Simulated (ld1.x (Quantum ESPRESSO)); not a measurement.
# Pseudopotential generation for Sm (part 2 of 2)

The same run, continued: samarium (Sm, Z = 62), core [Kr] 4d10 5s2, reference valence 4f6 5p6 5d0 6s1.75 6p0 (an ion of charge +0.25), valence charge 14. Method: TM potential, PBEsol, scalar-relativistic, made with ld1.x (Quantum ESPRESSO) 7.5.

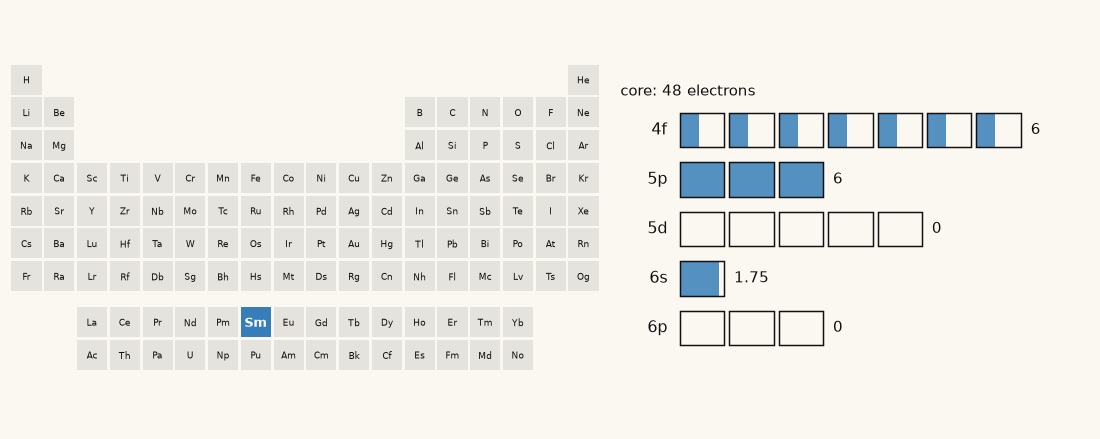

Left, the place of samarium in the periodic table; right, the valence shells of the reference configuration: a box for each of the 2l + 1 orbitals, shaded by the share of the shell that is filled, with the electron count at the right.

### Output of the test run (extracts), continued
```
     ---------------------- Testing the pseudopotential ----------------------

     Sm
     scalar relativistic calculation

     atomic number is 62.00   valence charge is 14.00
     dft =PBESOL   lsd =0 sic =0 latt =0  beta=0.20 tr2=1.0E-14
     mesh =1259 r(mesh) =  99.27220 xmin = -7.00 dx = 0.01250

     n l     nl             e AE (Ry)        e PS (Ry)    De AE-PS (Ry)
     4 3     4F   1( 5.00)       -2.38652       -2.56105        0.17453  !
     2 1     5P   1( 6.00)       -3.67708       -3.73481        0.05773  !
     3 2     5D   1( 0.00)       -1.79381       -1.80404        0.01023  !
     1 0     6S   1( 0.00)       -1.59950       -1.61479        0.01529  !
     3 1     6P   1( 0.00)       -1.22444       -1.09925       -0.12519  !

     eps = 2.8E-16  iter =  9

     Etot =  -20844.072443 Ry,  -10422.036221 Ha, -283598.053092 eV
     Etotps =  -141.882076 Ry,     -70.941038 Ha,   -1930.403988 eV
     dEtot_ae =       2.924509 Ry
     dEtot_ps =       3.002029 Ry,   Delta E=      -0.077520 Ry

     Ekin =     168.732317 Ry,      84.366158 Ha,    2295.720123 eV
     Encl =    -164.645798 Ry,     -82.322899 Ha,   -2240.120200 eV
     Ehrt =      85.215422 Ry,      42.607711 Ha,    1159.414887 eV
     Ecxc =     -43.744640 Ry,     -21.872320 Ha,    -595.176153 eV
     (Ecc =     -23.462395 Ry,     -11.731198 Ha,    -319.222152 eV)
     Epseu=    -187.439377 Ry,     -93.719689 Ha,   -2550.242645 eV

     ---------------------- End of pseudopotential test ----------------------

     ---------------------- Testing the pseudopotential ----------------------

     Sm
     scalar relativistic calculation

     atomic number is 62.00   valence charge is 14.00
     dft =PBESOL   lsd =0 sic =0 latt =0  beta=0.20 tr2=1.0E-14
     mesh =1259 r(mesh) =  99.27220 xmin = -7.00 dx = 0.01250

     n l     nl             e AE (Ry)        e PS (Ry)    De AE-PS (Ry)
     4 3     4F   1( 5.00)       -1.21578       -1.38689        0.17111  !
     2 1     5P   1( 6.00)       -2.52500       -2.57200        0.04700  !
     3 2     5D   1( 0.00)       -0.73775       -0.74074        0.00299
     1 0     6S   1( 2.00)       -0.73409       -0.72557       -0.00852  !
     3 1     6P   1( 0.00)       -0.46342       -0.40507       -0.05835  !

     eps = 7.3E-15  iter = 17

     Etot =  -20846.396084 Ry,  -10423.198042 Ha, -283629.667842 eV
     Etotps =  -144.200572 Ry,     -72.100286 Ha,   -1961.948737 eV
     dEtot_ae =       0.600868 Ry
     dEtot_ps =       0.683532 Ry,   Delta E=      -0.082665 Ry

     Ekin =     168.382649 Ry,      84.191325 Ha,    2290.962655 eV
     Encl =    -180.630544 Ry,     -90.315272 Ha,   -2457.603748 eV
     Ehrt =      99.155999 Ry,      49.577999 Ha,    1349.086093 eV
     Ecxc =     -44.477443 Ry,     -22.238721 Ha,    -605.146439 eV
     (Ecc =     -23.462395 Ry,     -11.731198 Ha,    -319.222152 eV)
     Epseu=    -186.631234 Ry,     -93.315617 Ha,   -2539.247298 eV

     ---------------------- End of pseudopotential test ----------------------

     ---------------------- Testing the pseudopotential ----------------------

     Sm
     scalar relativistic calculation

     atomic number is 62.00   valence charge is 14.00
     dft =PBESOL   lsd =0 sic =0 latt =0  beta=0.20 tr2=1.0E-14
     mesh =1259 r(mesh) =  99.27220 xmin = -7.00 dx = 0.01250

     n l     nl             e AE (Ry)        e PS (Ry)    De AE-PS (Ry)
     4 3     4F   1( 6.00)       -0.14184       -0.13885       -0.00299
     2 1     5P   1( 6.00)       -1.66540       -1.66307       -0.00233
     3 2     5D   1( 0.50)       -0.10080       -0.10042       -0.00038
     1 0     6S   1( 1.50)       -0.24920       -0.24962        0.00042
     3 1     6P   1( 0.00)       -0.08050       -0.06500       -0.01550  !

     eps = 9.4E-15  iter = 15

     Etot =  -20847.001485 Ry,  -10423.500743 Ha, -283637.904741 eV
     Etotps =  -144.888461 Ry,     -72.444231 Ha,   -1971.307938 eV
     dEtot_ae =      -0.004533 Ry
     dEtot_ps =      -0.004356 Ry,   Delta E=      -0.000177 Ry

     Ekin =     188.271641 Ry,      94.135820 Ha,    2561.566171 eV
     Encl =    -192.516397 Ry,     -96.258198 Ha,   -2619.319015 eV
     Ehrt =     112.651501 Ry,      56.325751 Ha,    1532.701757 eV
     Ecxc =     -46.069606 Ry,     -23.034803 Ha,    -626.808918 eV
     (Ecc =     -23.462395 Ry,     -11.731198 Ha,    -319.222152 eV)
     Epseu=    -207.225601 Ry,    -103.612800 Ha,   -2819.447932 eV

     ---------------------- End of pseudopotential test ----------------------

     ---------------------- Testing the pseudopotential ----------------------

     Sm
     scalar relativistic calculation

     atomic number is 62.00   valence charge is 14.00
     dft =PBESOL   lsd =0 sic =0 latt =0  beta=0.20 tr2=1.0E-14
     mesh =1259 r(mesh) =  99.27220 xmin = -7.00 dx = 0.01250

     n l     nl             e AE (Ry)        e PS (Ry)    De AE-PS (Ry)
     4 3     4F   1( 4.00)       -3.81597       -4.17196        0.35599  !
     2 1     5P   1( 6.00)       -4.77365       -4.89334        0.11969  !
     3 2     5D   1( 0.00)       -2.70422       -2.71374        0.00952  !
     1 0     6S   1( 0.00)       -2.27621       -2.36012        0.08391  !
     3 1     6P   1( 0.00)       -1.82327       -1.61415       -0.20912  !

     eps = 9.8E-16  iter =  9

     Etot =  -20840.982741 Ry,  -10420.491370 Ha, -283556.015553 eV
     Etotps =  -138.527828 Ry,     -69.263914 Ha,   -1884.767114 eV
     dEtot_ae =       6.014211 Ry
     dEtot_ps =       6.356277 Ry,   Delta E=      -0.342066 Ry

     Ekin =     143.742600 Ry,      71.871300 Ha,    1955.717699 eV
     Encl =    -149.904281 Ry,     -74.952140 Ha,   -2039.551642 eV
     Ehrt =      70.764253 Ry,      35.382127 Ha,     962.796712 eV
     Ecxc =     -41.719417 Ry,     -20.859709 Ha,    -567.621587 eV
     (Ecc =     -23.462395 Ry,     -11.731198 Ha,    -319.222152 eV)
     Epseu=    -161.410983 Ry,     -80.705491 Ha,   -2196.108296 eV

     ---------------------- End of pseudopotential test ----------------------
```

### Summary

- outcome: generated; ld1.x warns of wrong node counts
- cutoffs needed: over 300 Ry and over 300 Ry (the cutoffs, on a coarse ladder, from which the occupation-weighted sum of valence levels, in a spherical-Bessel basis at the reference potential, stays within 10 and 1 mRy of its value at 400 Ry); ghost states and empty shells don't enter this sum
- ghost test: no ghost state below the valence levels in the p, d, f, s channels (spherical-Bessel basis up to 400 Ry, 20 bohr box)
- largest excitation error: -4654 meV (all-electron minus pseudo) for 4f4 5p6 5d0 6s0 6p0, out of 7 test configurations
- range over which the phases arctan(r u′/u) at the test radius agree within 0.05 rad (a looser test near the poles than one of phase shifts): s: between about -3.3 and 0.8 Ry; p: up to about -0.5 Ry; d: up to about 0.5 Ry; f: up to about 0.2 Ry
- hardware: 1 CPU thread, shared host
- wall time: 8.2 s

### Notes

An excitation error of 4654 meV in its own tests makes this a poorly transferable potential. ld1.x warns that it found 1 node in place of 0 for 4f. It picks states by counting nodes, so it can end on another state than the one meant. In the reference test the levels of these shells still match within 0.00027 Ry.
